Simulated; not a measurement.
H₅NSn···HF

Input

```
crystal:
  periodic: [false, false, false]
  atoms:
    - { symbol: Sn, position_ang: [-0.607818, 0.904932, -0.004572] }
    - { symbol: F, position_ang: [1.845394, -0.48425, -1.642149] }
    - { symbol: H, position_ang: [-1.131397, 0.636042, -1.620237] }
    - { symbol: H, position_ang: [-1.917806, 1.561476, 0.937691] }
    - { symbol: H, position_ang: [0.7775, 1.912861, 0.142125] }
    - { symbol: H, position_ang: [1.558485, -1.030429, -0.95917] }
    - { symbol: "N", position_ang: [-0.014632, -0.972341, 0.722275] }
    - { symbol: H, position_ang: [-0.807033, -1.629504, 0.723599] }
    - { symbol: H, position_ang: [0.297307, -0.898787, 1.700438] }
basis:
  gaussian: { orbitals: def2-SVP }
hamiltonian:
  xc: pbe
  dispersion: d4
relax:
  f_tol: 0.03
  max_steps: 50
output:
  orbitals: {}
```

Launched as:

```sh
dft run input.yaml --threads 2 --pin off --max-ram 3072MiB --backend cpu --events-out ev --progress --plain --runs-dir out
```

The fields are those of the run's last geometry, not of the input's.

Core potentials replace the inner electrons of Sn.

These are results of RKS PBE-D4/def2-SVP, not measurements.

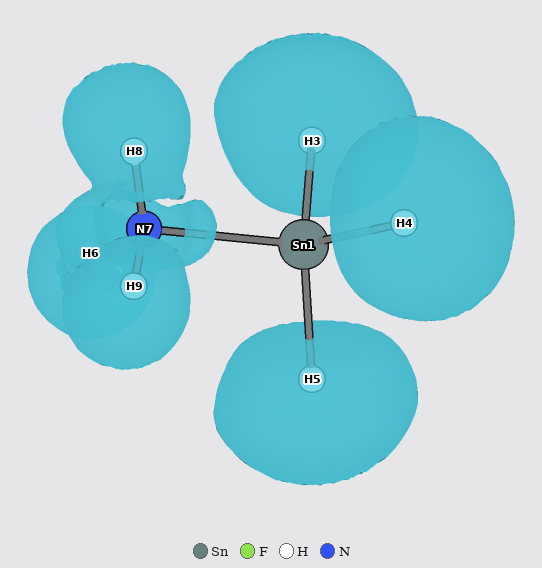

Figure 1. Isosurface of the ELF at 0.8 (cyan), seen from one side. Core shells and regions of very low density are left out.

**Describe the localisation domains.**

The surface consists of three regions around hydrogen nuclei, one joined region spread over several atoms (F, H), in which their bonds and any lone pairs are merged and one joined region spread over several atoms (H, N), in which their bonds and any lone pairs are merged. Along the contacts the grid gives the following. N7···H6 (1.58 Å): the ELF dips to about 0.35 between them; by its geometry a hydrogen bond between the two molecules, with no shared pair. Sn–N (2.12 Å): the ELF peaks at about 0.85 in the valence shell of N, 0.7 Å from its nucleus, and drops to about 0.15 between the two atoms.

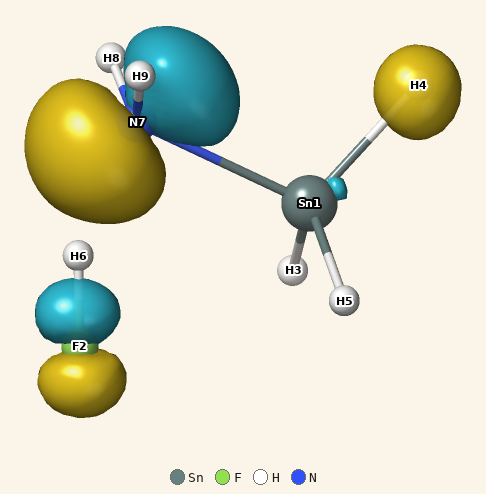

Figure 2. One frontier orbital at ±0.2 Å⁻³ᐟ² (yellow and cyan are the two phases), seen at a tilt.

**Which orbital is it: HOMO or LUMO?**

The HOMO, at −6.56 eV. It lies mainly on N7 (about 55 %), F2 (about 15 %), Sn1 (about 10 %) and H4 (about 10 %).

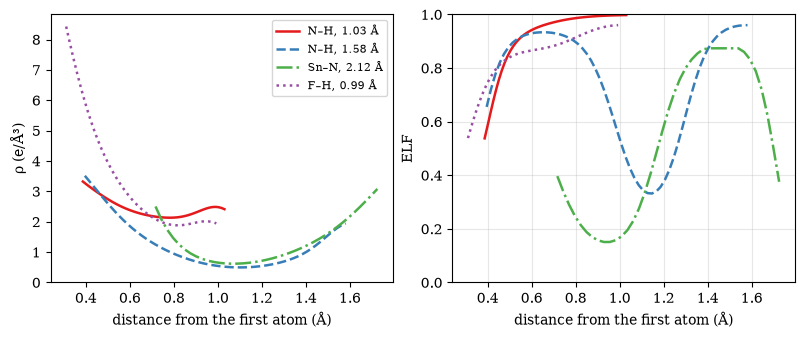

Figure 3. Electron density and electron localisation function along straight lines between neighbouring atoms. The curves leave out the atomic cores.

**Compare the contacts.**

N–H (1.03 Å): ρ at the midpoint is about 2.7 e/Å³; the ELF climbs to about 1 towards the hydrogen, as it does in any bond to H; an ordinary covalent bond to hydrogen.
N7···H6 (1.58 Å): the density falls to about 0.5 e/Å³ on the way; the ELF dips to about 0.35 between them (a closed-shell contact with the geometry of a hydrogen bond).
Sn–N (2.12 Å): the density is about 0.62 e/Å³ at the midpoint; the ELF peaks at about 0.85 in the valence shell of N, 0.7 Å from its nucleus, and drops to about 0.15 between the two atoms.
F–H (0.99 Å): ρ at the midpoint is about 4 e/Å³; the ELF climbs to about 0.95 towards the hydrogen: an ordinary covalent bond to hydrogen.

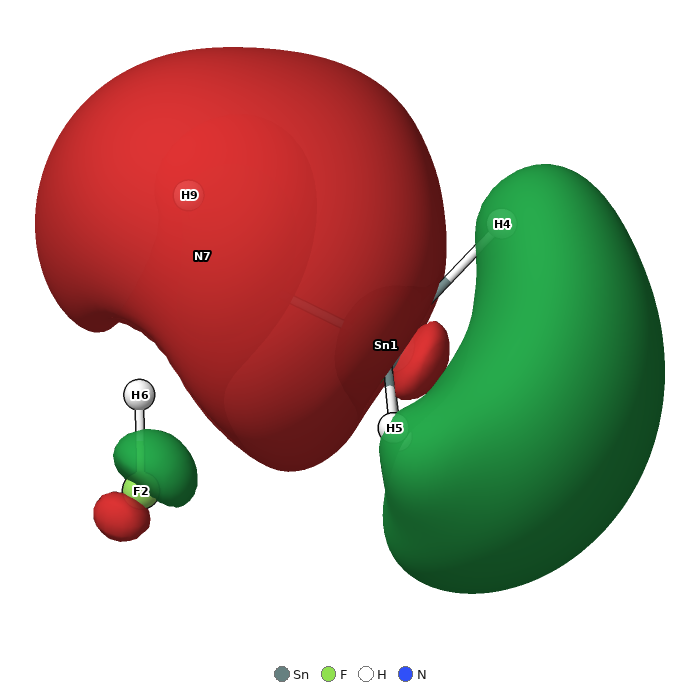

Figure 4. The LUMO at ±0.06 Å⁻³ᐟ² (green and red are the two phases), seen across its widest extent.

**Describe this orbital and give its energy.**

It lies mainly on Sn1 (about 50 %), N7 (about 20 %), H8 (about 5 %) and H9 (about 5 %). Its energy is −1.10 eV.

Timing: the PBE-D4/def2-SVP relaxation behind this (9 atoms in its input) needed 11 s of wall time on 2 threads of Arm Neoverse V1, with a peak memory of 0.14 GiB. The host was shared, so the time is rough. The program was a development build.
